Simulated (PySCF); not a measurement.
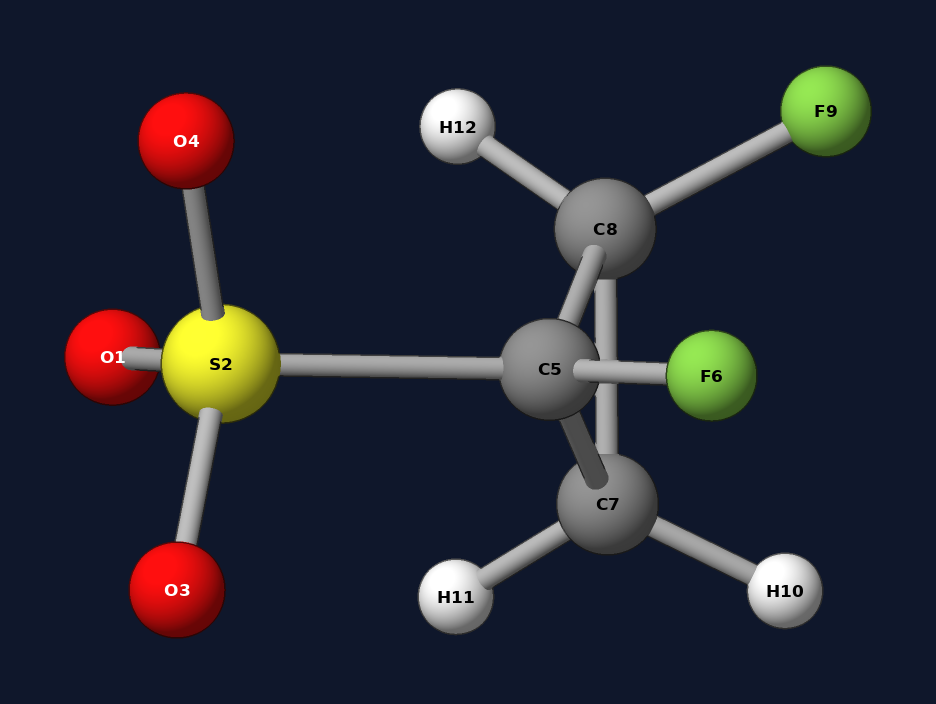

The questions are on ESP-fitted charges. Charge −1, singlet. The computed structure is the end point of a GFN2-xTB optimisation. No frequency run is at hand to confirm it as a minimum. Level of theory: PBE0/pcSseg-1, gas phase (PySCF 2.14.0).

Which atom carries the highest charge (most positive or least negative)?

Answer. S2 (1.13 e).

And the lowest?

Answer. O4 (−0.65 e).

Give the ESP-fitted charges atom by atom.

| atom | value (e) |
| --- | --- |
| O1 | −0.63 |
| S2 | 1.13 |
| O3 | −0.64 |
| O4 | −0.65 |
| C5 | 0.09 |
| F6 | −0.18 |
| C7 | −0.45 |
| C8 | 0.14 |
| F9 | −0.23 |
| H10 | 0.19 |
| H11 | 0.15 |
| H12 | 0.09 |

The PBE0/pcSseg-1 NMR shielding run behind this (12 atoms in its input) took 28 s on one thread of Arm Neoverse V1, with a peak memory of 0.84 GiB. The host was shared with other jobs, which can slow a run.
